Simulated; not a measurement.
# SiTe2 monolayer (2H) under uniaxial strain along the armchair direction, normal to a, with the width clamped

Aim: how do the optical modes of SiTe2 monolayer (2H) shift and split under this strain?

Main program and level: unnamed code; DFT PBE, scalar-relativistic, plane waves, PAW; PAW set soft_1.

## (1) Starting point

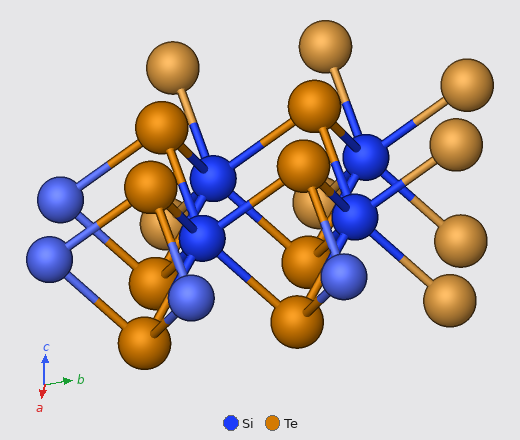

Start, viewed slightly off an axis; silicon blue, tellurium orange. 2×2×1 cells are drawn. Some periodic images of atoms are drawn too.

The cell holds 3 atoms: 1 Si and 2 Te. Its edges and angles: a = 3.680 Å, b = 3.680 Å, c = 31.000 Å, α = 90.0°, β = 90.0°, γ = 120.0°. Vacuum lies along c. The height across the vacuum is the one that the program set for its solve, not the one typed.

## (2) Relaxation

The cell and atoms are relaxed, since residual forces and stress would shift the frequencies. The program lengthens the typed cell of 20.0 Å along the normal to 31.0 Å, as its cut-off of the electrostatics needs, and moves no atom.

Contents of input.yaml:

```yaml
crystal:
  lattice:
    - [3.68, 0.0, 0.0]
    - [-1.84, 3.18697, 0.0]
    - [0.0, 0.0, 20.0]
  atoms:
    - { symbol: Si, position: [0.333333, 0.666667, 0.5] }
    - { symbol: Te, position: [0.666667, 0.333333, 0.59] }
    - { symbol: Te, position: [0.666667, 0.333333, 0.41] }
  periodic: [true, true, false]
kpoints:
  mp_grid: { grid: [15, 15, 1] }
hamiltonian:
  xc: pbe
  pseudopotentials: { kind: paw, paw: { folder: soft_1 } }
scf:
  occupations: { method: gaussian, width: 0.1 }
output:
  forces: true
  stress: true
  eigenvalues: true
  write_density: true
  write_potential: true
  elf: true
  volumetric_format: npy
relax:
  adjacent_minimum: "off"
  f_tol: 0.005
  max_steps: 80
  cell: { stress_2d_tol: 0.02 }
```

Launch:

```sh
$ dft run input.yaml --threads 4 --pin off --max-ram 16384MiB --backend cpu --events-out ev --progress --plain --runs-dir out
```

Numbers of over 12 decimals in the logs are rounded to 6 here.

The program printed:

```text
Warning: crystal.periodic: the lattice vector that does not repeat stood 0.000° off the slab's normal, 20.000 Å along it as the deck builds it. The run solves the slab on a vector along the normal, 31.000 Å long, with every atom where it was (on the deck's vector they left 16.40 Å outside them, and the widest stretch free of ions among them is 1.80 Å). A fractional position that the run reports is one of the run's ce [...]
Warning: the atoms were moved onto the symmetric positions of the space group found under crystal.symmetry.tolerance 1.0e-5 (fractional; no operation is sought that the atoms, as they stand in a round, miss by more than twice it, and no atom is moved by as much as it), and the run uses the moved positions. Before a round's move an operation carried an atom to 4.91e-6 Å from where it should land, the largest such dist [...]
crystal.periodic: the lattice vector that does not repeat stood 0.000° off the slab's normal, 20.000 Å along it as the deck builds it. The run solves the slab on a vector along the normal, 31.000 Å long, with every atom where it was (on the deck's vector they left 16.40 Å outside them, and the widest stretch free of ions among them is 1.80 Å). A fractional position that the run reports is one of the run's cell, which [...]
Engine: dft, aarch64-unknown-linux-gnu
Pseudopotentials: kind: paw
Pseudopotential: Si, paw, valence charge 4, recommended cutoff 420 eV (normal), soft_1/Si.paw
Pseudopotential: Te, paw, valence charge 16, recommended cutoff 420 eV (normal), soft_1/Te.paw
Functional definition: PBE
  parameter kappa = 0.804
  parameter beta = 0.066725
  exchange = pbe_x(kappa = kappa, mu = beta*pi^2/3)
  correlation = pbe_c(beta = beta)
Crystal: 3 atoms, lattice volume = 363.570 Å³
Basis set: ecut = 420 eV, 7087 PW (Γ), exchange–correlation on 50×50×432 points (8 copies of the dense FFT grid, shifted against one another)
Bands: 22, of which v1, the nominal top of the filled ones, is band 18 counted from 1 (17 counted from 0)
Symmetry: 12 space group operations
Space group: P-6m2 (ITA 187), of the structure as read, at distance tolerance 7.1e-5 Å
k-points: 27 of 225 (time reversal used)
Non-local potential: Si, projectors of the file, l = 0: 2, l = 1: 2, l = 2: 1
Non-local potential: Te, projectors of the file, l = 0: 2, l = 1: 2, l = 2: 2, l = 3: 1
PAW form: soft (Blöchl's): semilocal exchange-correlation on the pseudo side does not see the compensation charge
PAW one-centre angular grid: Si, 110 points (default); XC on 64 Gauss nodes
PAW one-centre angular grid: Te, 590 points (default); XC on 64 Gauss nodes
Initial density: superposition of atomic densities (neutral atoms: chi_scale 0, normalization atom)
Initial wavefunctions: pseudopotential atomic-orbital guess
Functional: x = pbe(κ = 0.804, μ = 0.219515), c = pbe(β = 0.066725)
iter 1 solved again at ethr=1.27e-3 eV; its pass at ethr=3.10e-3 eV (dr2=4.58e-1 eV) is discarded
SCF iter   1: F=—  HF=-14595.047685 eV  |F-HF|=—  |Δ(HF+E_count)|=         —  Δρ=9.06e-3  dr2=4.72e-1  ethr=1.27e-3  ⟨swp⟩=1.9  Hψ=5822  notcnv=0
preconditioner: auto → LDOS  [metal: Δε(μ)=0.018 eV  Ē_g=7.955 eV  σ=0.100 eV  W_gap=0.10  n_scr=18 (ndim 8)  ℏωp=7.8 eV  f_vac=0.739  D(μ)=3.44/eV (n_scr^D=12)  β→1.0]
SCF iter   2: F=—  HF=-14594.971174 eV  |F-HF|=—  |Δ(HF+E_count)|=   7.65e-2  Δρ=2.41e-3  dr2=2.20e-2  ethr=1.27e-3  ⟨swp⟩=3.7  Hψ=1130  notcnv=0
SCF iter   3: F=—  HF=-14594.974478 eV  |F-HF|=—  |Δ(HF+E_count)|=   3.30e-3  Δρ=1.18e-3  dr2=1.41e-2  ethr=6.11e-5  ⟨swp⟩=3.0  Hψ=1422  notcnv=0
SCF iter   4: F=—  HF=-14594.972018 eV  |F-HF|=—  |Δ(HF+E_count)|=   2.46e-3  Δρ=3.06e-4  dr2=1.53e-3  ethr=3.91e-5  ⟨swp⟩=3.7  Hψ=1346  notcnv=0
SCF iter   5: F=—  HF=-14594.971839 eV  |F-HF|=—  |Δ(HF+E_count)|=   1.79e-4  Δρ=1.19e-4  dr2=1.96e-4  ethr=4.26e-6  ⟨swp⟩=2.1  Hψ=837  notcnv=0
SCF iter   6: F=—  HF=-14594.971804 eV  |F-HF|=—  |Δ(HF+E_count)|=   3.51e-5  Δρ=3.32e-5  dr2=8.37e-6  ethr=5.45e-7  ⟨swp⟩=3.9  Hψ=1409  notcnv=0
SCF iter   7: F=—  HF=-14594.971852 eV  |F-HF|=—  |Δ(HF+E_count)|=   4.79e-5  Δρ=8.13e-6  dr2=2.53e-7  ethr=2.33e-8  ⟨swp⟩=2.7  Hψ=1168  notcnv=0
SCF iter   8: F=-14594.971852 eV  HF=-14594.971852 eV  |F-HF|=4.85e-8  |Δ(HF+E_count)|=   2.30e-7  Δρ=1.76e-6  dr2=1.23e-8  ethr=2.78e-10  ⟨swp⟩=22.0  Hψ=6894  notcnv=0
SCF 1 converged in 8 iterations: F = -14594.971852 eV  dr2 = 1.23e-8
  Residual-converged pass: ⟨swp⟩=1.1  Hψ=704  notcnv=0  max |occ|·‖R‖ = 7.0e-9 eV (tolerance 1.0e-8 eV)  dr2=1.23e-8  dr2_onsite=6.47e-10  max |Δocc| = 1.2e-10
  greatest PAW one-centre occupation: 0.998 electrons in one spin orbital (limit 2), on the Te atom at site 2 (counted from 0), in its partial waves of l = 2
relax step   1: F+E_penalty+E_count = -14594.97185232 eV  Δ(F+E_penalty+E_count) = +0.000e0 eV  max|allowed force component| = 3.891e-1 eV/Å  Δτ_max = 0.0000 Å  P = -0.771 N/m  Ω = 363.570 Å³  fix = [c, alpha, beta]  reactions: c -0.000 N/m  (8 SCF iters, dr2 threshold 1.00e-7 eV, accepted)
Crystal: 3 atoms, lattice volume = 347.456 Å³
Basis set: ecut = 420 eV, 6691 PW (Γ), exchange–correlation on 50×50×432 points (8 copies of the dense FFT grid, shifted against one another)
Initial density: handed on by an earlier stage of this run
Initial wavefunctions: those handed on with the density
iter 1 solved again at ethr=7.55e-5 eV; its pass at ethr=3.10e-3 eV (dr2=2.72e-2 eV) is discarded
SCF iter   1: F=—  HF=-14595.024445 eV  |F-HF|=—  |Δ(HF+E_count)|=         —  Δρ=2.65e-3  dr2=2.94e-2  ethr=7.55e-5  ⟨swp⟩=3.0  Hψ=5145  notcnv=0
preconditioner: auto → LDOS  [metal: Δε(μ)=0.065 eV  Ē_g=7.776 eV  σ=0.100 eV  W_gap=0.36  n_scr=18 (ndim 8)  ℏωp=8.0 eV  f_vac=0.731  D(μ)=1.96/eV (n_scr^D=8)  β→1.0]
SCF iter   2: F=—  HF=-14595.023190 eV  |F-HF|=—  |Δ(HF+E_count)|=   1.26e-3  Δρ=1.33e-3  dr2=1.79e-2  ethr=7.55e-5  ⟨swp⟩=3.0  Hψ=1316  notcnv=0
SCF iter   3: F=—  HF=-14595.020402 eV  |F-HF|=—  |Δ(HF+E_count)|=   2.79e-3  Δρ=4.34e-4  dr2=1.43e-3  ethr=4.97e-5  ⟨swp⟩=3.4  Hψ=1410  notcnv=0
SCF iter   4: F=—  HF=-14595.020294 eV  |F-HF|=—  |Δ(HF+E_count)|=   1.08e-4  Δρ=1.06e-4  dr2=6.40e-5  ethr=3.97e-6  ⟨swp⟩=3.4  Hψ=1262  notcnv=0
SCF iter   5: F=—  HF=-14595.020333 eV  |F-HF|=—  |Δ(HF+E_count)|=   3.83e-5  Δρ=2.82e-5  dr2=3.20e-6  ethr=1.78e-7  ⟨swp⟩=3.1  Hψ=1255  notcnv=0
SCF iter   6: F=-14595.020334 eV  HF=-14595.020334 eV  |F-HF|=4.75e-9  |Δ(HF+E_count)|=   1.68e-6  Δρ=6.78e-6  dr2=1.77e-7  ethr=8.33e-10  ⟨swp⟩=18.3  Hψ=7410  notcnv=0
SCF 2 converged in 6 iterations: F = -14595.020334 eV  dr2 = 1.77e-7
[...]
SCF iter   1: F=—  HF=-14595.036830 eV  |F-HF|=—  |Δ(HF+E_count)|=         —  Δρ=7.77e-4  dr2=3.58e-3  ethr=8.27e-6  ⟨swp⟩=3.6  Hψ=4761  notcnv=0
preconditioner: auto → LDOS  [metal: Δε(μ)=0.033 eV  Ē_g=7.887 eV  σ=0.100 eV  W_gap=0.18  n_scr=18 (ndim 8)  ℏωp=8.0 eV  f_vac=0.735  D(μ)=2.21/eV (n_scr^D=10)  β→1.0]
SCF iter   2: F=—  HF=-14595.036254 eV  |F-HF|=—  |Δ(HF+E_count)|=   5.76e-4  Δρ=1.66e-4  dr2=1.07e-4  ethr=8.27e-6  ⟨swp⟩=2.9  Hψ=898  notcnv=0
SCF iter   3: F=—  HF=-14595.036354 eV  |F-HF|=—  |Δ(HF+E_count)|=   9.95e-5  Δρ=9.11e-5  dr2=3.92e-5  ethr=2.98e-7  ⟨swp⟩=3.0  Hψ=1298  notcnv=0
SCF iter   4: F=—  HF=-14595.036340 eV  |F-HF|=—  |Δ(HF+E_count)|=   1.31e-5  Δρ=2.15e-5  dr2=3.24e-6  ethr=1.09e-7  ⟨swp⟩=3.0  Hψ=1192  notcnv=0
SCF iter   5: F=-14595.036341 eV  HF=-14595.036341 eV  |F-HF|=2.93e-8  |Δ(HF+E_count)|=   9.90e-7  Δρ=6.29e-6  dr2=1.65e-7  ethr=8.33e-10  ⟨swp⟩=18.4  Hψ=7554  notcnv=0
SCF 3 converged in 5 iterations: F = -14595.036341 eV  dr2 = 1.65e-7
  greatest PAW one-centre occupation: 0.998 electrons in one spin orbital (limit 2), on the Te atom at site 1 (counted from 0), in its partial waves of l = 2
relax step   3: F+E_penalty+E_count = -14595.03634149 eV  Δ(F+E_penalty+E_count) = -1.601e-2 eV  max|allowed force component| = 9.471e-2 eV/Å  Δτ_max = 0.0372 Å  P = -0.320 N/m  Ω = 345.699 Å³  energy of the carried Pulay correction = +5.670e-4 eV  fix = [c, alpha, beta]  reactions: c -0.000 N/m  (5 SCF iters, dr2 threshold 3.00e-7 eV, accepted)
[...]
relax step   4: F+E_penalty+E_count = -14595.03823182 eV  Δ(F+E_penalty+E_count) = -1.890e-3 eV  max|allowed force component| = 3.762e-3 eV/Å  Δτ_max = 0.0163 Å  P = -0.050 N/m  Ω = 345.159 Å³  energy of the carried Pulay correction = +5.849e-4 eV  fix = [c, alpha, beta]  reactions: c -0.000 N/m  (5 SCF iters, dr2 threshold 3.00e-7 eV, accepted)
[...]
relax step   5: F+E_penalty+E_count = -14595.03824717 eV  Δ(F+E_penalty+E_count) = -1.536e-5 eV  max|allowed force component| = 1.332e-3 eV/Å  Δτ_max = 0.0002 Å  P = -0.032 N/m  Ω = 345.035 Å³  energy of the carried Pulay correction = +5.891e-4 eV  fix = [c, alpha, beta]  reactions: c -0.000 N/m  (4 SCF iters, dr2 threshold 3.41e-9 eV, accepted)
[...]
relax step   6: F+E_penalty+E_count = -14595.03826523 eV  Δ(F+E_penalty+E_count) = -1.806e-5 eV  max|allowed force component| = 6.347e-4 eV/Å  Δτ_max = 0.0004 Å  P = +0.001 N/m  Ω = 344.741 Å³  energy of the carried Pulay correction = +5.988e-4 eV  fix = [c, alpha, beta]  reactions: c +0.000 N/m  (4 SCF iters, dr2 threshold 1.40e-9 eV, accepted)
Basis set: ecut = 420 eV, 6625 PW (Γ), exchange–correlation on 48×48×432 points (8 copies of the dense FFT grid, shifted against one another)
Initial wavefunctions: pseudopotential atomic-orbital guess (no wavefunctions were taken with the density)
iter 1 solved again at ethr=7.97e-7 eV; its pass at ethr=3.10e-3 eV (dr2=2.87e-4 eV) is discarded
SCF iter   1: F=—  HF=-14595.037639 eV  |F-HF|=—  |Δ(HF+E_count)|=         —  Δρ=2.23e-5  dr2=4.27e-7  ethr=7.97e-7  ⟨swp⟩=5.5  Hψ=6958  notcnv=0
eigensolver tolerance schedule: the retry pair's looser diagonalisation over-reported the residual by 670.72 of it (diagonalisation noise at 0.21 of the residual, at the tolerance the schedule requests for it); recorded, not acted on — ethr = c·dr2/N_el stays at c = 1.0e-1
SCF iter   2: F=—  HF=-14595.037678 eV  |F-HF|=—  |Δ(HF+E_count)|=   3.93e-5  Δρ=7.56e-6  dr2=2.11e-7  ethr=1.19e-9  ⟨swp⟩=5.4  Hψ=2000  notcnv=0
SCF iter   3: F=—  HF=-14595.037678 eV  |F-HF|=—  |Δ(HF+E_count)|=   5.47e-8  Δρ=2.16e-6  dr2=3.48e-8  ethr=5.85e-10  ⟨swp⟩=2.6  Hψ=1159  notcnv=0
SCF iter   4: F=—  HF=-14595.037678 eV  |F-HF|=—  |Δ(HF+E_count)|=   1.67e-8  Δρ=6.10e-7  dr2=1.23e-9  ethr=9.66e-11  ⟨swp⟩=3.6  Hψ=1161  notcnv=0
SCF iter   5: F=—  HF=-14595.037678 eV  |F-HF|=—  |Δ(HF+E_count)|=  8.37e-11  Δρ=1.22e-7  dr2=1.15e-10  ethr=3.43e-12  ⟨swp⟩=3.2  Hψ=1292  notcnv=0
SCF iter   6: F=—  HF=-14595.037678 eV  |F-HF|=—  |Δ(HF+E_count)|=   1.95e-9  Δρ=3.42e-8  dr2=5.63e-12  ethr=1.00e-12  ⟨swp⟩=3.1  Hψ=1055  notcnv=0
SCF iter   7: F=-14595.037678 eV  HF=-14595.037678 eV  |F-HF|=8.73e-11  |Δ(HF+E_count)|=  3.42e-10  Δρ=7.60e-9  dr2=1.17e-13  ethr=1.00e-12  ⟨swp⟩=14.5  Hψ=4578  notcnv=0
SCF 7 converged in 7 iterations: F = -14595.037678 eV  dr2 = 1.17e-13
relax step   7: F+E_penalty+E_count = -14595.03767805 eV  Δ(F+E_penalty+E_count) = +5.872e-4 eV  max|allowed force component| = 5.396e-4 eV/Å  Δτ_max = 0.0000 Å  P = -0.000 N/m  Ω = 344.741 Å³  fix = [c, alpha, beta]  reactions: c -0.000 N/m  stress off target by 3.55e-4 N/m on what of the cell is left free  SCF on the basis re-selected at this cell (its energy is not comparable with the rows above)  (7 SCF iters)
basis re-selected at this cell: Δ(F+E_penalty+E_count) = +5.872e-4 eV, ΔP = -0.001 N/m vs the last step (what re-selecting the basis moved, of the pressure what is left beyond the Pulay correction that the steps carried, after the strain that the cell walked since its last selection, with what the two solves' SCF thresholds leave and, on support functions, any second-order correction that the steps lacked; it is no measure of the basis error at this ecutwfc). The dense FFT grid was sized anew with the basis: this SCF ran on 24×24×216 points, the steps before it on 25×25×216, so part of this shift can come from that change (see relax.cell in the input reference). [rest of the remark cut]
SCF converged after 7 iterations
Free energy (F): -14595.037678 eV
Harris-Foulkes:  -14595.037678 eV  (|F-HF|=8.73e-11)
Internal energy: -14595.027512 eV  (E = F + TS)
E sigma→0 (E₀):  -14595.032595 eV
Entropy (-TS):   -0.010166 eV (-3.389 meV/atom)
Fermi energy:    -4.853501 eV
--- Per-component energies (eV) ---
  E_band       = -991.591437
  E_kinetic    = 382.825690
  E_local      = -62424.914571  (includes V_loc(G=0)·N_el)
  E_nonlocal   = 152.420777
  E_hartree    = 30968.891956
  E_xc         = -300.898915
  E_vxc        = -250.791827  (∫ρ·V_xc dr)
  E_paw        = -9851.018507  (= ΣΔE_a)
  E_vpaw       = -788.915630  (= ΣTr[D̂ρ^β])
  E_aug_tail   = 0.000218  (compensation charges beyond the density's cutoff)
  E_ewald      = 26477.665841
  E_smearing   = -0.010166  (= −TS)
  E_closure    = -0.000000  (closes the sum)
  Σ components = -14595.037678   (vs F -14595.037678, Δ=0.00e0)
--- Forces (eV/Å), atoms counted from 1 ---
  atom   1  Si     0.00000000     0.00000000     0.00000000
  atom   2  Te    -0.00000000    -0.00000000    -0.00053960
  atom   3  Te    -0.00000000    -0.00000000     0.00053960
  max |Σ_I F_I| component: 6.48e-16 eV/Å
--- 2D stress c σ (N/m, compression-positive) ---
       -0.000355      -0.000000       0.000000
       -0.000000      -0.000355       0.000000
        0.000000       0.000000      -0.000000
  P = ½ c Tr σ = -0.0004 N/m
--- Band table (eV; the first three rows and the last of 27) ---
  k-point 0: bands = [... 14 lower, -4.3499, -4.3499, -3.6343, -3.1804, -3.1804, -1.3244, -1.3244, -0.8401]
  k-point 1: bands = [... 14 lower, -5.0999, -4.5157, -3.7022, -3.3056, -3.2913, -1.5199 (-1.5199°), -1.1726, -0.7009]
  k-point 2: bands = [... 14 lower, -6.3033, -4.9029, -4.7968, -3.5775, -3.1670, -1.9206, -0.8664, -0.4661]
  k-point 26: bands = [... 14 lower, -9.2604, -8.2120, -8.0528, -5.3005, -5.2470, -3.8358, -1.2062, 0.4512]
  ° read free of the cell's end (the report's vacuum.weakly_bound_levels)
--- Relaxed structure (6 steps of the walk, 6 accepted, 1 SCFs on fresh bases) ---
  F+E_penalty+E_count = -14595.03767805 eV   max|allowed force component| = 5.396e-4 eV/Å   (the final SCF, on the basis selected at the relaxed cell)
  cell:  # Å, volume = 344.7414 Å³
    - [3.583443, 0, 0]
    - [-1.791722, 3.103353, 0]
    - [0, 0, 31.0]
  atoms:
    - { symbol: Si, position: [0.333333, 0.666667, 0.322581] }
    - { symbol: Te, position: [0.666667, 0.333333, 0.383803] }
    - { symbol: Te, position: [0.666667, 0.333333, 0.261358] }
```

Run time: 37 s. Hardware: 4 threads of Arm Neoverse V2, shared host; peak memory 0.7 GiB.

Step by step:

```
step  energy less that of the first step (eV)  largest force component (eV/Å)  volume (Å³)
   1                                   0.0000                          0.3891       363.57
   2                                  -0.0485                          0.2732       347.46
   3                                  -0.0645                          0.0947       345.70
   4                                  -0.0664                          0.0038       345.16
   5                                  -0.0664                          0.0013       345.03
   6                                  -0.0664                          0.0006       344.74
  7*                                  -0.0658                          0.0005       344.74
```

Relaxation steps marked * repeat the geometry before them on a plane-wave basis chosen anew for their cell, so energy and pressure can jump there.

The run keeps the 12 symmetry operations that it works with, so distortions that break them were not tested.

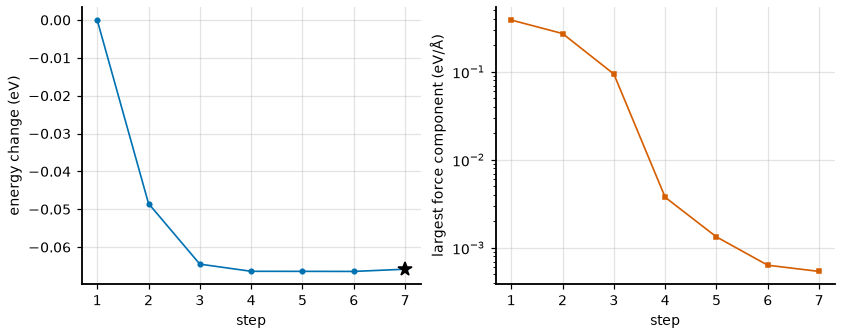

Energy and largest force along the relaxation. Stars mark steps on a basis chosen anew.

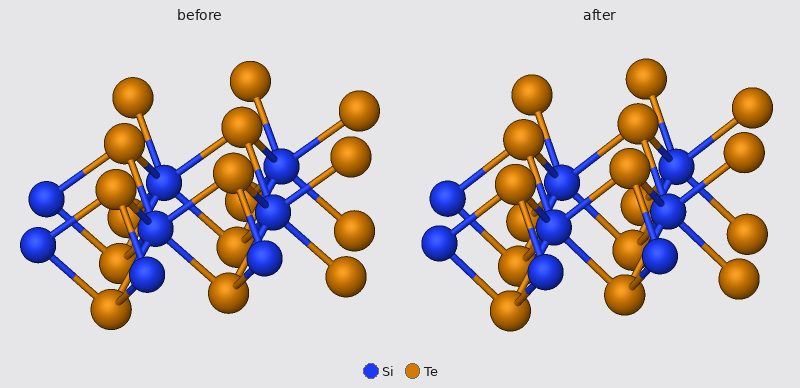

The structure before and after the relaxation, drawn at the same scale.

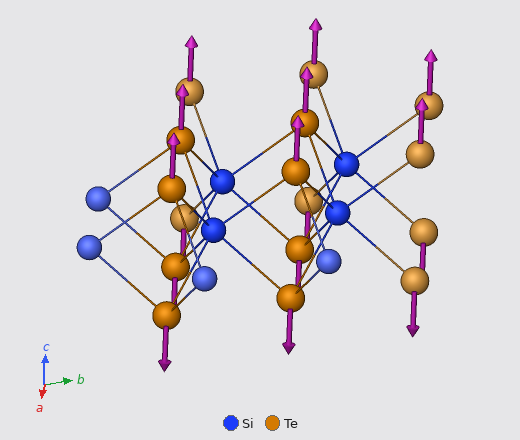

Displacements in the relaxation, exaggerated, measured against the changing cell; the longest in the cell stands for 0.10 Å. 2×2×1 cells are drawn. Some periodic images of atoms are drawn too.

```
cell as run  before  after  change
      a (Å)   3.680  3.583  -2.6 %
      b (Å)   3.680  3.583  -2.6 %
```

The atoms that moved most (Å, along periodic axes as changes of fractional coordinates times the final cell, across vacuum about the mean position):

```
atom     dx     dy      dz  length
 Te2  0.000  0.000   0.098   0.098
 Te3  0.000  0.000  -0.098   0.098
```

Final coordinates:

```xyz
3
Lattice="3.5834 0.0000 0.0000 -1.7917 3.1034 0.0000 0.0000 0.0000 31.0000" Properties=species:S:1:pos:R:3
Si    0.0000    2.0689   10.0000
Te    1.7917    1.0345   11.8979
Te    1.7917    1.0345    8.1021
```

Numbers from this step:

- gap on the k-mesh: 0 eV
- area per atom: 3.707 Å²

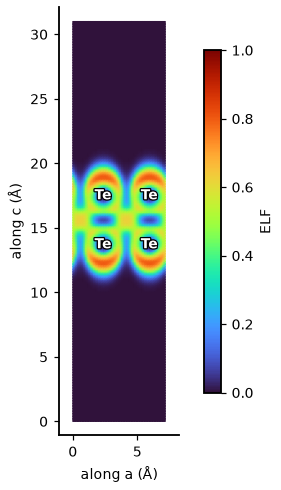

ELF in the ac plane at fractional y = 0.333, with atoms of Te within 0.2 Å of it. It is the smooth field of the valence electrons, not physical close to the nuclei.

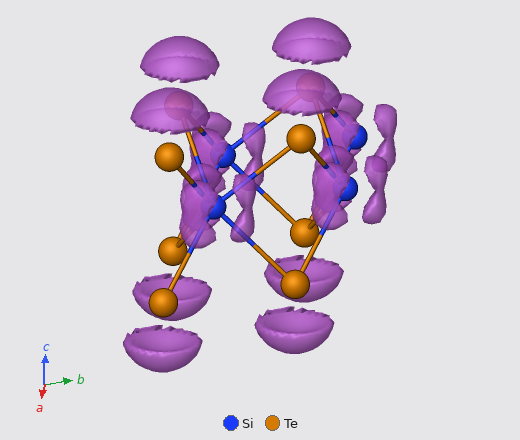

Surface of ELF = 0.72. 2×2×1 cells are drawn.

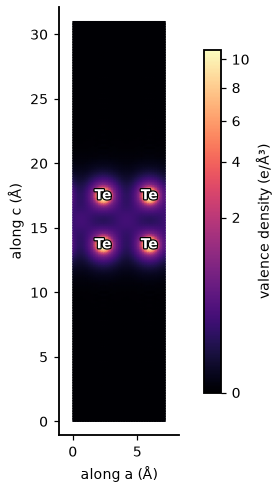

Valence density in the ac plane at fractional y = 0.333, with atoms of Te within 0.2 Å of it. It is the smooth field of the valence electrons, not physical close to the nuclei. The colour scale is stretched toward low values.

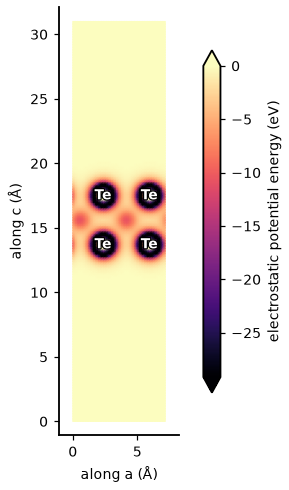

Electrostatic potential energy in the ac plane at fractional y = 0.333, with atoms of Te within 0.2 Å of it. With pseudopotentials it is smooth inside the atoms' cores, unlike the true potential.

The cell shrank by 2.6 % in its periodic edges. First to last step the energy falls by 0.066 eV, across changes of basis; the largest move, 0.10 Å, is that of Te2 and 1 other atom alike.

[end of part 1 of 3]

[Logs are printed without paths, hosts, clocks, repeated set-up lines and the standing remarks that a program may print on its own settings, such as how far it seeks lower states.]

[Hosts, paths, dates, database ids (printed as entryN), source tags and the programs' standing remarks are cut or masked in the printed files.]
